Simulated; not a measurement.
**Single-point calculation of CdPt**

The run: single-point calculation of CdPt (2 atoms in the cell). Method and program: DFT, r2SCAN, plane waves, PAW.

The run did not end well. Figures and captions count atoms from 1; the log counts them from 0 in places.

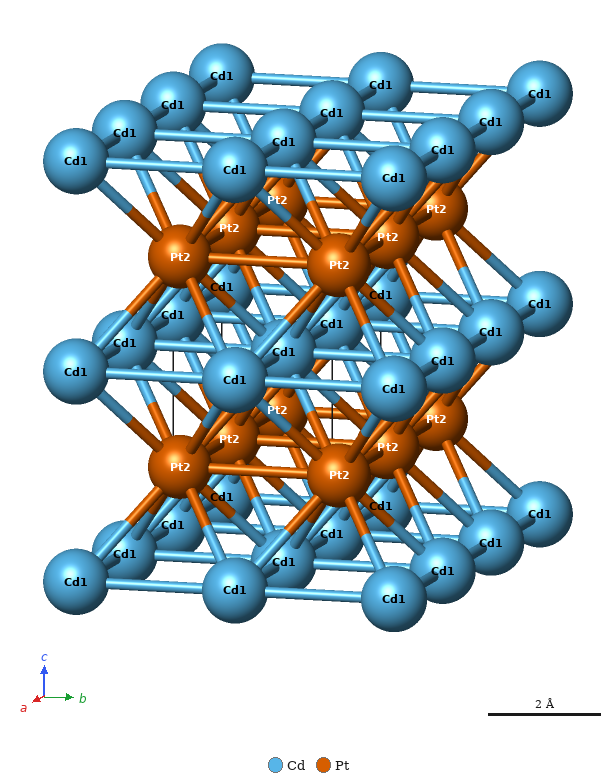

Fig. 1: The structure (ball-and-stick view of the cell of the calculation, repeated 3 × 2 × 2, seen slightly off an axis; atoms are numbered from 1 in the order of the input). An atom can appear more than once, as a periodic image. Near neighbours in the periodic cell (some may lie outside the picture): Cd has 4 Cd at 2.98 Å and 8 Pt at 2.85 Å; Pt has 8 Cd at 2.85 Å and 4 Pt at 2.98 Å.

## What the run reported

| quantity | value |
| --- | --- |
| outcome | stopped at the time limit |
| space group (tolerance 0.01 Å) | P4/mmm (123) |
| hardware | 1 thread of Arm Neoverse V1, 24 GiB of memory available, shared host |
| wall time | 2.3 min |
| peak memory | 1.1 GiB |

Settings chosen away from the usual ones: crystal.symmetry = {"detect": false}. The run was cut off by its time limit, so the output is incomplete.

## The input
```yaml
crystal:
  lattice:
    - [2.9801422076, 0.0, 0.0]
    - [0.0, 2.9801422076, 0.0]
    - [0.0, 0.0, 3.8328481427]
  atoms:
    - { symbol: Cd, position: [0.0, 0.0, 0.0] }
    - { symbol: Pt, position: [0.5, 0.5, 0.5] }
  symmetry: { detect: false }
kpoints:
  mp_grid: { grid: [14, 14, 11] }
scf:
  occupations: { method: fermi_dirac, width: 0.05 }
hamiltonian:
  xc: r2scan
  pseudopotentials: { kind: paw }
output:
  forces: true
  stress: true
  eigenvalues: true
  populations: true
```

Launch command:
```bash
dft run input.yaml --threads 1 --pin off --max-ram 2048MiB --backend cpu --events-out ev --progress --plain --runs-dir out
```

## Output
```
Engine: dft, aarch64-unknown-linux-gnu
Pseudopotentials: kind: paw
Pseudopotential: Cd, paw, valence charge 20, recommended cutoff 500 eV (meta_gga), Cd.paw
Pseudopotential: Pt, paw, valence charge 18, recommended cutoff 500 eV (meta_gga), Pt.paw
Functional definition: r2SCAN
  parameter k0 = 0.174
  parameter k1 = 0.065
  parameter a1 = 4.9479
  exchange = r2scan_x(k0 = k0, k1 = k1, a1 = a1)
  correlation = r2scan_c
Crystal: 2 atoms, lattice volume = 34.040 Å³
Basis set: ecut = 500 eV, 845 PW (Γ), exchange–correlation on 96×96×120 points (64 copies of the dense FFT grid, shifted against one another)
Bands: 23, of which v1, the nominal top of the filled ones, is band 19 counted from 1 (18 counted from 0)
Symmetry: 1 space group operations
k-points: 1080 of 2156 (time reversal used)
Non-local potential: Cd, projectors of the file, l = 0: 3, l = 1: 2, l = 2: 2, l = 3: 1
Non-local potential: Pt, projectors of the file, l = 0: 3, l = 1: 2, l = 2: 2, l = 3: 1
PAW form: soft (Blöchl's): semilocal exchange-correlation on the pseudo side does not see the compensation charge
PAW frozen core: Cd, regenerated for the run's functional (the file was generated under x = pbe(κ = 0.804, μ = 0.2195149727645171), c = pbe(β = 0.06672455060314922))
PAW frozen core: Pt, regenerated for the run's functional (the file was generated under x = pbe(κ = 0.804, μ = 0.2195149727645171), c = pbe(β = 0.06672455060314922))
PAW one-centre angular grid: Cd, 590 points (default); XC on 160 Gauss nodes
PAW one-centre angular grid: Pt, 590 points (default); XC on 160 Gauss nodes
Initial density: superposition of atomic densities (neutral atoms: chi_scale 0, normalization atom), corrected by the library's trained network
Initial wavefunctions: pseudopotential atomic-orbital guess
Functional: x = r2scan, c = r2scan; τ floored in thin density (d = 2e-4 eV/Å³)
SCF iter   1: F=—  HF=-20805.772397 eV  |F-HF|=—  |Δ(HF+E_count)|=         —  Δρ=1.16e-2  dr2=4.35e-2  dr2_τ=1.79e-2  ethr=1.77e-3  ⟨swp⟩=5.8  Hψ=98285  notcnv=0
preconditioner: auto → Kerker (q_TF=auto, 2.779 Å⁻¹)  [metal: Δε(μ)=0.017 eV  Ē_g=12.551 eV  σ=0.050 eV  W_gap=0.09  n_scr=14 (ndim 8)  ℏωp=29.9 eV  f_vac=0.000  D(μ)=0.61/eV (n_scr^D=2)]
SCF iter   2: F=—  HF=-20805.775102 eV  |F-HF|=—  |Δ(HF+E_count)|=   2.71e-3  Δρ=5.68e-3  dr2=7.45e-3  dr2_τ=1.35e-3  ethr=1.15e-4  ⟨swp⟩=2.0  Hψ=39970  notcnv=0  defer=52
SCF iter   3: F=—  HF=-20805.775573 eV  |F-HF|=—  |Δ(HF+E_count)|=   4.71e-4  Δρ=1.83e-3  dr2=6.66e-4  dr2_τ=6.47e-5  ethr=1.96e-5  ⟨swp⟩=2.1  Hψ=33020  notcnv=0  defer=52
SCF iter   4: F=—  HF=-20805.775820 eV  |F-HF|=—  |Δ(HF+E_count)|=   2.47e-4  Δρ=3.78e-4  dr2=3.84e-5  dr2_τ=3.77e-6  ethr=1.75e-6  ⟨swp⟩=2.0  Hψ=30560  notcnv=0  defer=52
SCF iter   5: F=—  HF=-20805.775868 eV  |F-HF|=—  |Δ(HF+E_count)|=   4.79e-5  Δρ=1.49e-4  dr2=8.94e-6  dr2_τ=3.37e-7  ethr=1.01e-7  ⟨swp⟩=2.1  Hψ=37831  notcnv=0  defer=52
SCF iter   6: F=—  HF=-20805.775874 eV  |F-HF|=—  |Δ(HF+E_count)|=   6.02e-6  Δρ=4.64e-5  dr2=4.08e-7  dr2_τ=5.11e-8  ethr=2.35e-8  ⟨swp⟩=2.0  Hψ=36594  notcnv=0  defer=52
```

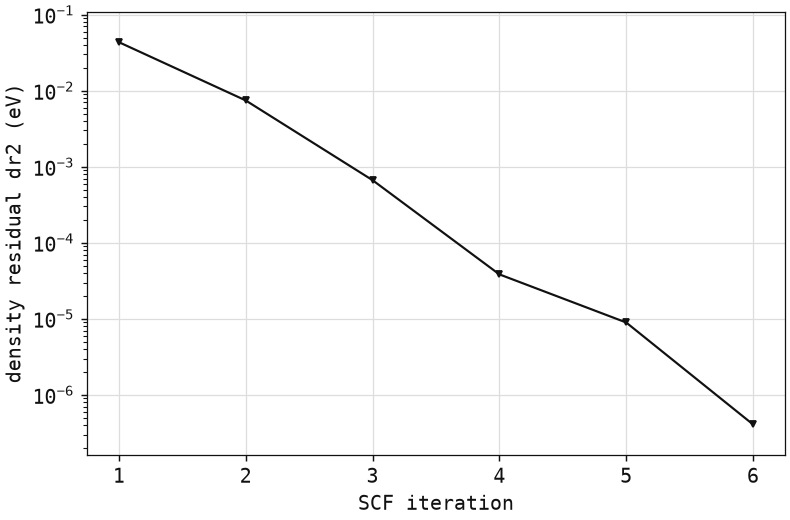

Fig. 2: Convergence of the self-consistent field: density residual dr2 against the SCF iteration. The run ended after 6 iterations.
